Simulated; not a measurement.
## Run report: TiNH$_{4}$OF$_{3}$, molecular dynamics (part 1 of 4)

- system: TiNH$_{4}$OF$_{3}$
- method: RKS PBE0/def2-SVP

It belongs to a series of runs on one base structure; here: dynamics from the highest image of the converged band. Figures and captions count atoms from 1; the log counts them from 0 in places.

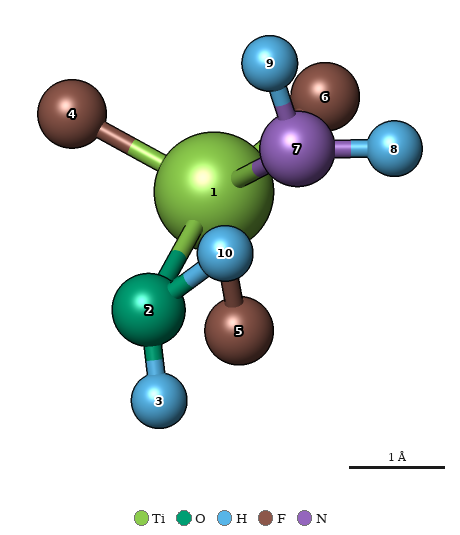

The starting structure (ball-and-stick view, seen at a tilt; atoms are numbered from 1 in the order of the input). Sticks mark near contacts.

Input file
```yaml
crystal:
  periodic: [false, false, false]
  atoms:
    - { symbol: Ti, position_ang: [0.243756, -0.298092, -0.007185] }
    - { symbol: O, position_ang: [0.353109, 0.095983, 2.036716] }
    - { symbol: H, position_ang: [-0.439609, 0.367221, 2.513886] }
    - { symbol: F, position_ang: [1.490077, 0.794441, -0.499276] }
    - { symbol: F, position_ang: [-1.371085, 0.363911, 0.06675] }
    - { symbol: F, position_ang: [0.013197, -1.300296, -1.418893] }
    - { symbol: "N", position_ang: [0.91371, -1.93355, 1.050278] }
    - { symbol: H, position_ang: [0.37666, -2.783697, 0.877493] }
    - { symbol: H, position_ang: [1.895115, -2.159091, 0.880133] }
    - { symbol: H, position_ang: [0.610966, -1.011331, 2.007098] }
basis:
  gaussian: { orbitals: def2-SVP }
hamiltonian:
  xc: pbe0
md:
  timestep: 0.5
  n_steps: 200
  ensemble: nve
  temperature: 300.0
  initial_velocities: maxwell_boltzmann
  seed: 4932
```

Run on 4 threads of Arm Neoverse V2, 24 GiB of memory available, shared host.

Command:
```bash
dft run input.yaml --threads 4 --pin off --max-ram 5120MiB --backend cpu --events-out ev --progress --plain --runs-dir out
```

Output
```
Engine: dft, aarch64-unknown-linux-gnu
Functional definition: PBE0
  parameter a = 0.25
  parameter kappa = 0.804
  parameter beta = 0.06672455060314922
  exchange = (1 - a)*pbe_x(kappa = kappa, mu = beta*pi^2/3) + a*exact_x
  correlation = pbe_c(beta = beta)
1339 factors; integrals over basis functions are off by at most 4.5e-4 eV
mean field evaluation 1: about -34831.2666 eV, gradient 8.8e1 eV
mean field evaluation 2: about -34528.4159 eV, gradient 4.1e2 eV
mean field evaluation 4: about -34845.0717 eV, gradient 1.5e1 eV
mean field evaluation 8: about -34845.5689 eV, gradient 3.0e-1 eV
mean field evaluation 16: about -34845.6249 eV, gradient 4.4e-4 eV
mean field -34845.62490220 eV, -1280.5530959428 hartree, gradient 4.5e-5 eV, S^2 0.000000; 0 other end points of the search recorded, 0 dependent functions left out
the calculation of the forces begins
reference -34845.62498235 eV, -1280.5530988885 hartree; 34, 34 occupied and 87, 87 virtual orbitals, 1339 factors
md step     0: t =     0.00 fs  T =   300.0 K  F+E_penalty+E_count = -34845.62490220 eV  E_kin = 0.310224 eV  conserved = -34845.31467820 eV  (31 SCF iters)
these checks for a lower state are left out or cut short: starts, cluster_reference, orbital_swaps, neighbouring_geometries, increment
1339 factors; integrals over basis functions are off by at most 4.6e-4 eV
mean field -34845.62417786 eV, -1280.5530693239 hartree, gradient 2.4e-5 eV, S^2 0.000000; 0 other end points of the search recorded, 0 dependent functions left out
the calculation of the forces begins
reference -34845.62425801 eV, -1280.5530722695 hartree; 34, 34 occupied and 87, 87 virtual orbitals, 1339 factors
md step     1: t =     0.50 fs  T =   299.3 K  F+E_penalty+E_count = -34845.62417786 eV  E_kin = 0.309505 eV  conserved = -34845.31467315 eV  (36 SCF iters)
[... from here on the SCF iterations and repeated set-up lines of each step are left out, up to the last step ...]
md step     2: t =     1.00 fs  T =   297.3 K  F+E_penalty+E_count = -34845.62209546 eV  E_kin = 0.307451 eV  conserved = -34845.31464481 eV  (35 SCF iters)
md step     3: t =     1.50 fs  T =   294.5 K  F+E_penalty+E_count = -34845.61913432 eV  E_kin = 0.304530 eV  conserved = -34845.31460448 eV  (35 SCF iters)
md step     4: t =     2.00 fs  T =   291.5 K  F+E_penalty+E_count = -34845.61595592 eV  E_kin = 0.301389 eV  conserved = -34845.31456657 eV  (36 SCF iters)
md step     5: t =     2.50 fs  T =   288.8 K  F+E_penalty+E_count = -34845.61317276 eV  E_kin = 0.298630 eV  conserved = -34845.31454273 eV  (36 SCF iters)
md step     6: t =     3.00 fs  T =   286.9 K  F+E_penalty+E_count = -34845.61116632 eV  E_kin = 0.296630 eV  conserved = -34845.31453657 eV  (35 SCF iters)
md step     7: t =     3.50 fs  T =   285.7 K  F+E_penalty+E_count = -34845.61002766 eV  E_kin = 0.295485 eV  conserved = -34845.31454301 eV  (35 SCF iters)
md step     8: t =     4.00 fs  T =   285.4 K  F+E_penalty+E_count = -34845.60963919 eV  E_kin = 0.295089 eV  conserved = -34845.31455009 eV  (35 SCF iters)
md step     9: t =     4.50 fs  T =   285.6 K  F+E_penalty+E_count = -34845.60986453 eV  E_kin = 0.295320 eV  conserved = -34845.31454452 eV  (35 SCF iters)
md step    10: t =     5.00 fs  T =   286.5 K  F+E_penalty+E_count = -34845.61076121 eV  E_kin = 0.296243 eV  conserved = -34845.31451841 eV  (35 SCF iters)
md step    11: t =     5.50 fs  T =   288.4 K  F+E_penalty+E_count = -34845.61270913 eV  E_kin = 0.298234 eV  conserved = -34845.31447553 eV  (35 SCF iters)
md step    12: t =     6.00 fs  T =   292.0 K  F+E_penalty+E_count = -34845.61636584 eV  E_kin = 0.301936 eV  conserved = -34845.31443010 eV  (35 SCF iters)
md step    13: t =     6.50 fs  T =   297.9 K  F+E_penalty+E_count = -34845.62244731 eV  E_kin = 0.308043 eV  conserved = -34845.31440391 eV  (35 SCF iters)
md step    14: t =     7.00 fs  T =   306.5 K  F+E_penalty+E_count = -34845.63141313 eV  E_kin = 0.316997 eV  conserved = -34845.31441597 eV  (34 SCF iters)
md step    15: t =     7.50 fs  T =   317.9 K  F+E_penalty+E_count = -34845.64319899 eV  E_kin = 0.328723 eV  conserved = -34845.31447615 eV  (34 SCF iters)
md step    16: t =     8.00 fs  T =   331.2 K  F+E_penalty+E_count = -34845.65709264 eV  E_kin = 0.342509 eV  conserved = -34845.31458394 eV  (34 SCF iters)
md step    17: t =     8.50 fs  T =   345.3 K  F+E_penalty+E_count = -34845.67176392 eV  E_kin = 0.357031 eV  conserved = -34845.31473326 eV  (33 SCF iters)
md step    18: t =     9.00 fs  T =   358.3 K  F+E_penalty+E_count = -34845.68540264 eV  E_kin = 0.370494 eV  conserved = -34845.31490913 eV  (35 SCF iters)
md step    19: t =     9.50 fs  T =   368.4 K  F+E_penalty+E_count = -34845.69599665 eV  E_kin = 0.380921 eV  conserved = -34845.31507566 eV  (34 SCF iters)
md step    20: t =    10.00 fs  T =   374.0 K  F+E_penalty+E_count = -34845.70190227 eV  E_kin = 0.386740 eV  conserved = -34845.31516256 eV  (35 SCF iters)
md step    21: t =    10.50 fs  T =   375.0 K  F+E_penalty+E_count = -34845.70285534 eV  E_kin = 0.387777 eV  conserved = -34845.31507802 eV  (35 SCF iters)
md step    22: t =    11.00 fs  T =   373.7 K  F+E_penalty+E_count = -34845.70118729 eV  E_kin = 0.386414 eV  conserved = -34845.31477357 eV  (34 SCF iters)
md step    23: t =    11.50 fs  T =   375.2 K  F+E_penalty+E_count = -34845.70228604 eV  E_kin = 0.387944 eV  conserved = -34845.31434237 eV  (35 SCF iters)
md step    24: t =    12.00 fs  T =   385.8 K  F+E_penalty+E_count = -34845.71298380 eV  E_kin = 0.398939 eV  conserved = -34845.31404439 eV  (35 SCF iters)
md step    25: t =    12.50 fs  T =   409.6 K  F+E_penalty+E_count = -34845.73770995 eV  E_kin = 0.423564 eV  conserved = -34845.31414618 eV  (34 SCF iters)
md step    26: t =    13.00 fs  T =   444.9 K  F+E_penalty+E_count = -34845.77475825 eV  E_kin = 0.460082 eV  conserved = -34845.31467651 eV  (35 SCF iters)
md step    27: t =    13.50 fs  T =   484.2 K  F+E_penalty+E_count = -34845.81604561 eV  E_kin = 0.500682 eV  conserved = -34845.31536345 eV  (34 SCF iters)
md step    28: t =    14.00 fs  T =   517.6 K  F+E_penalty+E_count = -34845.85112384 eV  E_kin = 0.535272 eV  conserved = -34845.31585185 eV  (35 SCF iters)
md step    29: t =    14.50 fs  T =   538.1 K  F+E_penalty+E_count = -34845.87242796 eV  E_kin = 0.556475 eV  conserved = -34845.31595307 eV  (35 SCF iters)
md step    30: t =    15.00 fs  T =   544.0 K  F+E_penalty+E_count = -34845.87819639 eV  E_kin = 0.562491 eV  conserved = -34845.31570560 eV  (35 SCF iters)
md step    31: t =    15.50 fs  T =   538.5 K  F+E_penalty+E_count = -34845.87207400 eV  E_kin = 0.556805 eV  conserved = -34845.31526931 eV  (35 SCF iters)
md step    32: t =    16.00 fs  T =   528.0 K  F+E_penalty+E_count = -34845.86078676 eV  E_kin = 0.545980 eV  conserved = -34845.31480723 eV  (35 SCF iters)
md step    33: t =    16.50 fs  T =   519.5 K  F+E_penalty+E_count = -34845.85162988 eV  E_kin = 0.537199 eV  conserved = -34845.31443073 eV  (35 SCF iters)
md step    34: t =    17.00 fs  T =   518.8 K  F+E_penalty+E_count = -34845.85065477 eV  E_kin = 0.536452 eV  conserved = -34845.31420268 eV  (35 SCF iters)
md step    35: t =    17.50 fs  T =   529.4 K  F+E_penalty+E_count = -34845.86158831 eV  E_kin = 0.547428 eV  conserved = -34845.31416053 eV  (35 SCF iters)
md step    36: t =    18.00 fs  T =   552.0 K  F+E_penalty+E_count = -34845.88518594 eV  E_kin = 0.570855 eV  conserved = -34845.31433080 eV  (32 SCF iters)
md step    37: t =    18.50 fs  T =   584.2 K  F+E_penalty+E_count = -34845.91882822 eV  E_kin = 0.604108 eV  conserved = -34845.31472010 eV  (36 SCF iters)
md step    38: t =    19.00 fs  T =   620.1 K  F+E_penalty+E_count = -34845.95650308 eV  E_kin = 0.641218 eV  conserved = -34845.31528510 eV  (36 SCF iters)
md step    39: t =    19.50 fs  T =   651.6 K  F+E_penalty+E_count = -34845.98965536 eV  E_kin = 0.673771 eV  conserved = -34845.31588417 eV  (35 SCF iters)
md step    40: t =    20.00 fs  T =   670.4 K  F+E_penalty+E_count = -34846.00955120 eV  E_kin = 0.693295 eV  conserved = -34845.31625615 eV  (36 SCF iters)
md step    41: t =    20.50 fs  T =   672.3 K  F+E_penalty+E_count = -34846.01133184 eV  E_kin = 0.695232 eV  conserved = -34845.31610013 eV  (37 SCF iters)
md step    42: t =    21.00 fs  T =   660.5 K  F+E_penalty+E_count = -34845.99836169 eV  E_kin = 0.683049 eV  conserved = -34845.31531292 eV  (37 SCF iters)
md step    43: t =    21.50 fs  T =   647.0 K  F+E_penalty+E_count = -34845.98327767 eV  E_kin = 0.669020 eV  conserved = -34845.31425756 eV  (37 SCF iters)
md step    44: t =    22.00 fs  T =   646.5 K  F+E_penalty+E_count = -34845.98217816 eV  E_kin = 0.668513 eV  conserved = -34845.31366478 eV  (37 SCF iters)
md step    45: t =    22.50 fs  T =   667.1 K  F+E_penalty+E_count = -34846.00385589 eV  E_kin = 0.689840 eV  conserved = -34845.31401636 eV  (36 SCF iters)
md step    46: t =    23.00 fs  T =   703.9 K  F+E_penalty+E_count = -34846.04290228 eV  E_kin = 0.727857 eV  conserved = -34845.31504506 eV  (36 SCF iters)
md step    47: t =    23.50 fs  T =   742.2 K  F+E_penalty+E_count = -34846.08353884 eV  E_kin = 0.767516 eV  conserved = -34845.31602290 eV  (37 SCF iters)
md step    48: t =    24.00 fs  T =   767.7 K  F+E_penalty+E_count = -34846.11025552 eV  E_kin = 0.793821 eV  conserved = -34845.31643470 eV  (37 SCF iters)
md step    49: t =    24.50 fs  T =   773.2 K  F+E_penalty+E_count = -34846.11579314 eV  E_kin = 0.799546 eV  conserved = -34845.31624704 eV  (37 SCF iters)
md step    50: t =    25.00 fs  T =   760.6 K  F+E_penalty+E_count = -34846.10218700 eV  E_kin = 0.786475 eV  conserved = -34845.31571190 eV  (35 SCF iters)
md step    51: t =    25.50 fs  T =   737.0 K  F+E_penalty+E_count = -34846.07726829 eV  E_kin = 0.762166 eV  conserved = -34845.31510247 eV  (35 SCF iters)
md step    52: t =    26.00 fs  T =   711.6 K  F+E_penalty+E_count = -34846.05046156 eV  E_kin = 0.735863 eV  conserved = -34845.31459886 eV  (37 SCF iters)
md step    53: t =    26.50 fs  T =   691.9 K  F+E_penalty+E_count = -34846.02979656 eV  E_kin = 0.715504 eV  conserved = -34845.31429280 eV  (37 SCF iters)
md step    54: t =    27.00 fs  T =   682.8 K  F+E_penalty+E_count = -34846.02026009 eV  E_kin = 0.706033 eV  conserved = -34845.31422670 eV  (31 SCF iters)
md step    55: t =    27.50 fs  T =   685.2 K  F+E_penalty+E_count = -34846.02299541 eV  E_kin = 0.708577 eV  conserved = -34845.31441841 eV  (35 SCF iters)
md step    56: t =    28.00 fs  T =   696.4 K  F+E_penalty+E_count = -34846.03500888 eV  E_kin = 0.720153 eV  conserved = -34845.31485624 eV  (35 SCF iters)
md step    57: t =    28.50 fs  T =   709.8 K  F+E_penalty+E_count = -34846.04946392 eV  E_kin = 0.733998 eV  conserved = -34845.31546553 eV  (35 SCF iters)
md step    58: t =    29.00 fs  T =   716.6 K  F+E_penalty+E_count = -34846.05704709 eV  E_kin = 0.740984 eV  conserved = -34845.31606277 eV  (36 SCF iters)
md step    59: t =    29.50 fs  T =   708.5 K  F+E_penalty+E_count = -34846.04900752 eV  E_kin = 0.732660 eV  conserved = -34845.31634734 eV  (35 SCF iters)
md step    60: t =    30.00 fs  T =   682.5 K  F+E_penalty+E_count = -34846.02178641 eV  E_kin = 0.705764 eV  conserved = -34845.31602214 eV  (35 SCF iters)
md step    61: t =    30.50 fs  T =   644.2 K  F+E_penalty+E_count = -34845.98121160 eV  E_kin = 0.666134 eV  conserved = -34845.31507803 eV  (37 SCF iters)
md step    62: t =    31.00 fs  T =   607.4 K  F+E_penalty+E_count = -34845.94207875 eV  E_kin = 0.628051 eV  conserved = -34845.31402730 eV  (36 SCF iters)
md step    63: t =    31.50 fs  T =   586.6 K  F+E_penalty+E_count = -34845.92023051 eV  E_kin = 0.606590 eV  conserved = -34845.31364036 eV  (37 SCF iters)
md step    64: t =    32.00 fs  T =   587.1 K  F+E_penalty+E_count = -34845.92136351 eV  E_kin = 0.607140 eV  conserved = -34845.31422369 eV  (35 SCF iters)
md step    65: t =    32.50 fs  T =   600.9 K  F+E_penalty+E_count = -34845.93670537 eV  E_kin = 0.621422 eV  conserved = -34845.31528384 eV  (35 SCF iters)
md step    66: t =    33.00 fs  T =   613.1 K  F+E_penalty+E_count = -34845.95008087 eV  E_kin = 0.634024 eV  conserved = -34845.31605721 eV  (35 SCF iters)
md step    67: t =    33.50 fs  T =   612.1 K  F+E_penalty+E_count = -34845.94913848 eV  E_kin = 0.632963 eV  conserved = -34845.31617591 eV  (36 SCF iters)
md step    68: t =    34.00 fs  T =   595.2 K  F+E_penalty+E_count = -34845.93123664 eV  E_kin = 0.615471 eV  conserved = -34845.31576546 eV  (35 SCF iters)
md step    69: t =    34.50 fs  T =   567.6 K  F+E_penalty+E_count = -34845.90205438 eV  E_kin = 0.586906 eV  conserved = -34845.31514850 eV  (37 SCF iters)
md step    70: t =    35.00 fs  T =   538.0 K  F+E_penalty+E_count = -34845.87089518 eV  E_kin = 0.556308 eV  conserved = -34845.31458746 eV  (37 SCF iters)
md step    71: t =    35.50 fs  T =   514.8 K  F+E_penalty+E_count = -34845.84654338 eV  E_kin = 0.532328 eV  conserved = -34845.31421561 eV  (37 SCF iters)
md step    72: t =    36.00 fs  T =   503.7 K  F+E_penalty+E_count = -34845.83496294 eV  E_kin = 0.520886 eV  conserved = -34845.31407673 eV  (31 SCF iters)
md step    73: t =    36.50 fs  T =   507.0 K  F+E_penalty+E_count = -34845.83841958 eV  E_kin = 0.524241 eV  conserved = -34845.31417814 eV  (37 SCF iters)
md step    74: t =    37.00 fs  T =   523.0 K  F+E_penalty+E_count = -34845.85529132 eV  E_kin = 0.540780 eV  conserved = -34845.31451107 eV  (37 SCF iters)
md step    75: t =    37.50 fs  T =   546.6 K  F+E_penalty+E_count = -34845.88026814 eV  E_kin = 0.565237 eV  conserved = -34845.31503093 eV  (37 SCF iters)
md step    76: t =    38.00 fs  T =   570.2 K  F+E_penalty+E_count = -34845.90521412 eV  E_kin = 0.589600 eV  conserved = -34845.31561404 eV  (37 SCF iters)
md step    77: t =    38.50 fs  T =   585.3 K  F+E_penalty+E_count = -34845.92128023 eV  E_kin = 0.605250 eV  conserved = -34845.31603012 eV  (37 SCF iters)
md step    78: t =    39.00 fs  T =   586.6 K  F+E_penalty+E_count = -34845.92254243 eV  E_kin = 0.606543 eV  conserved = -34845.31599922 eV  (37 SCF iters)
md step    79: t =    39.50 fs  T =   575.1 K  F+E_penalty+E_count = -34845.91011606 eV  E_kin = 0.594725 eV  conserved = -34845.31539134 eV  (37 SCF iters)
md step    80: t =    40.00 fs  T =   560.2 K  F+E_penalty+E_count = -34845.89371478 eV  E_kin = 0.579242 eV  conserved = -34845.31447273 eV  (37 SCF iters)
md step    81: t =    40.50 fs  T =   554.5 K  F+E_penalty+E_count = -34845.88731592 eV  E_kin = 0.573447 eV  conserved = -34845.31386938 eV  (36 SCF iters)
md step    82: t =    41.00 fs  T =   566.5 K  F+E_penalty+E_count = -34845.89989749 eV  E_kin = 0.585836 eV  conserved = -34845.31406176 eV  (37 SCF iters)
md step    83: t =    41.50 fs  T =   593.4 K  F+E_penalty+E_count = -34845.92855319 eV  E_kin = 0.613664 eV  conserved = -34845.31488897 eV  (36 SCF iters)
md step    84: t =    42.00 fs  T =   623.8 K  F+E_penalty+E_count = -34845.96076847 eV  E_kin = 0.645045 eV  conserved = -34845.31572393 eV  (35 SCF iters)
md step    85: t =    42.50 fs  T =   645.4 K  F+E_penalty+E_count = -34845.98349826 eV  E_kin = 0.667420 eV  conserved = -34845.31607864 eV  (35 SCF iters)
md step    86: t =    43.00 fs  T =   652.4 K  F+E_penalty+E_count = -34845.99059474 eV  E_kin = 0.674685 eV  conserved = -34845.31590974 eV  (35 SCF iters)
md step    87: t =    43.50 fs  T =   646.4 K  F+E_penalty+E_count = -34845.98390487 eV  E_kin = 0.668443 eV  conserved = -34845.31546207 eV  (36 SCF iters)
md step    88: t =    44.00 fs  T =   633.3 K  F+E_penalty+E_count = -34845.96990157 eV  E_kin = 0.654907 eV  conserved = -34845.31499457 eV  (36 SCF iters)
md step    89: t =    44.50 fs  T =   620.0 K  F+E_penalty+E_count = -34845.95575542 eV  E_kin = 0.641105 eV  conserved = -34845.31465082 eV  (33 SCF iters)
md step    90: t =    45.00 fs  T =   611.6 K  F+E_penalty+E_count = -34845.94695009 eV  E_kin = 0.632479 eV  conserved = -34845.31447102 eV  (38 SCF iters)
md step    91: t =    45.50 fs  T =   611.2 K  F+E_penalty+E_count = -34845.94644478 eV  E_kin = 0.631990 eV  conserved = -34845.31445491 eV  (38 SCF iters)
md step    92: t =    46.00 fs  T =   618.9 K  F+E_penalty+E_count = -34845.95456305 eV  E_kin = 0.639965 eV  conserved = -34845.31459769 eV  (36 SCF iters)
md step    93: t =    46.50 fs  T =   632.6 K  F+E_penalty+E_count = -34845.96905098 eV  E_kin = 0.654160 eV  conserved = -34845.31489121 eV  (37 SCF iters)
md step    94: t =    47.00 fs  T =   647.9 K  F+E_penalty+E_count = -34845.98530389 eV  E_kin = 0.670012 eV  conserved = -34845.31529143 eV  (35 SCF iters)
md step    95: t =    47.50 fs  T =   659.1 K  F+E_penalty+E_count = -34845.99720779 eV  E_kin = 0.681527 eV  conserved = -34845.31568078 eV  (35 SCF iters)
md step    96: t =    48.00 fs  T =   660.7 K  F+E_penalty+E_count = -34845.99908921 eV  E_kin = 0.683225 eV  conserved = -34845.31586376 eV  (35 SCF iters)
md step    97: t =    48.50 fs  T =   650.9 K  F+E_penalty+E_count = -34845.98872001 eV  E_kin = 0.673073 eV  conserved = -34845.31564704 eV  (35 SCF iters)
md step    98: t =    49.00 fs  T =   633.4 K  F+E_penalty+E_count = -34845.97004343 eV  E_kin = 0.655023 eV  conserved = -34845.31502056 eV  (35 SCF iters)
md step    99: t =    49.50 fs  T =   617.6 K  F+E_penalty+E_count = -34845.95295832 eV  E_kin = 0.638649 eV  conserved = -34845.31430923 eV  (36 SCF iters)
md step   100: t =    50.00 fs  T =   613.3 K  F+E_penalty+E_count = -34845.94825550 eV  E_kin = 0.634230 eV  conserved = -34845.31402536 eV  (36 SCF iters)
md step   101: t =    50.50 fs  T =   624.4 K  F+E_penalty+E_count = -34845.96012659 eV  E_kin = 0.645713 eV  conserved = -34845.31441319 eV  (36 SCF iters)
md step   102: t =    51.00 fs  T =   645.6 K  F+E_penalty+E_count = -34845.98273035 eV  E_kin = 0.667558 eV  conserved = -34845.31517212 eV  (35 SCF iters)
md step   103: t =    51.50 fs  T =   666.1 K  F+E_penalty+E_count = -34846.00455434 eV  E_kin = 0.688804 eV  conserved = -34845.31574995 eV  (35 SCF iters)
md step   104: t =    52.00 fs  T =   677.6 K  F+E_penalty+E_count = -34846.01649212 eV  E_kin = 0.700652 eV  conserved = -34845.31584033 eV  (34 SCF iters)
md step   105: t =    52.50 fs  T =   677.9 K  F+E_penalty+E_count = -34846.01658415 eV  E_kin = 0.701049 eV  conserved = -34845.31553557 eV  (35 SCF iters)
```

Time and hardware: the PBE0/def2-SVP dynamics run behind this (10 atoms in its input) took 7.6 min on 4 threads of Arm Neoverse V2. The machine was shared, so the time is rough. The program was a development build.
